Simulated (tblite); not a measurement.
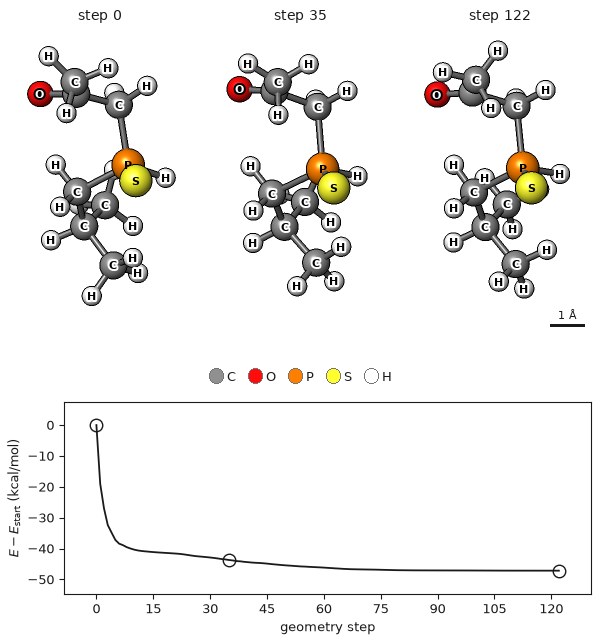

Frames of a relaxation of C$_{7}$H$_{15}$OPS, marked on the history of the run. The picture is a ball-and-stick view, seen from a free direction.

The calculation used GFN2-xTB geometry optimisation, gas phase (tblite 0.8.0). 

Question: What happens along the run?

Answer: The energy falls by 47.2 kcal/mol in 122 geometry steps. An H atom moves most after the best rigid fit: 0.94 Å. Largest moves by element: H 0.94 Å, S 0.46 Å, P 0.29 Å, C 0.15 Å, O 0.09 Å. Some distances before and after: P–S 1.745 → 1.934 Å, C–P 1.807 → 1.862 Å, C–P 1.788 → 1.842 Å, C–H 1.135 → 1.088 Å. Bond angles that change, for instance: C–P–H 112.7° → 98.0°, S–P–C 106.1° → 115.7°, C–C–C 123.1° → 114.8°. Groups turn about C–C by about 55°, C–C by about 45°, C–C by about 35°. From step 0 to 35: an H atom moves most (0.62 Å), energy −43.7 kcal/mol. From step 35 to 122: an H atom moves most (0.80 Å), energy −3.45 kcal/mol.

```json
{"step": "0", "E − E(0), kcal/mol": "0.00"}
{"step": "1", "E − E(0), kcal/mol": "-19.00"}
{"step": "2", "E − E(0), kcal/mol": "-26.96"}
{"step": "3", "E − E(0), kcal/mol": "-32.39"}
{"step": "4", "E − E(0), kcal/mol": "-34.83"}
{"step": "5", "E − E(0), kcal/mol": "-37.21"}
{"step": "6", "E − E(0), kcal/mol": "-38.41"}
{"step": "7", "E − E(0), kcal/mol": "-38.90"}
{"step": "8", "E − E(0), kcal/mol": "-39.54"}
{"step": "9", "E − E(0), kcal/mol": "-39.99"}
{"step": "10", "E − E(0), kcal/mol": "-40.36"}
{"step": "16", "E − E(0), kcal/mol": "-41.23"}
{"step": "22", "E − E(0), kcal/mol": "-41.73"}
{"step": "28", "E − E(0), kcal/mol": "-42.65"}
{"step": "34", "E − E(0), kcal/mol": "-43.52"}
{"step": "39", "E − E(0), kcal/mol": "-44.30"}
{"step": "45", "E − E(0), kcal/mol": "-44.87"}
{"step": "51", "E − E(0), kcal/mol": "-45.53"}
{"step": "57", "E − E(0), kcal/mol": "-45.97"}
{"step": "63", "E − E(0), kcal/mol": "-46.41"}
{"step": "69", "E − E(0), kcal/mol": "-46.73"}
{"step": "75", "E − E(0), kcal/mol": "-46.87"}
{"step": "81", "E − E(0), kcal/mol": "-47.02"}
{"step": "87", "E − E(0), kcal/mol": "-47.07"}
{"step": "93", "E − E(0), kcal/mol": "-47.09"}
{"step": "98", "E − E(0), kcal/mol": "-47.10"}
{"step": "104", "E − E(0), kcal/mol": "-47.13"}
{"step": "110", "E − E(0), kcal/mol": "-47.15"}
{"step": "116", "E − E(0), kcal/mol": "-47.16"}
{"step": "122", "E − E(0), kcal/mol": "-47.16"}
```

The GFN2-xTB geometry optimisation behind this (25 atoms in its input) took 1.2 s (wall time) on one thread of Arm Neoverse V2, with a peak memory of 0.18 GiB. The host was shared with other jobs.
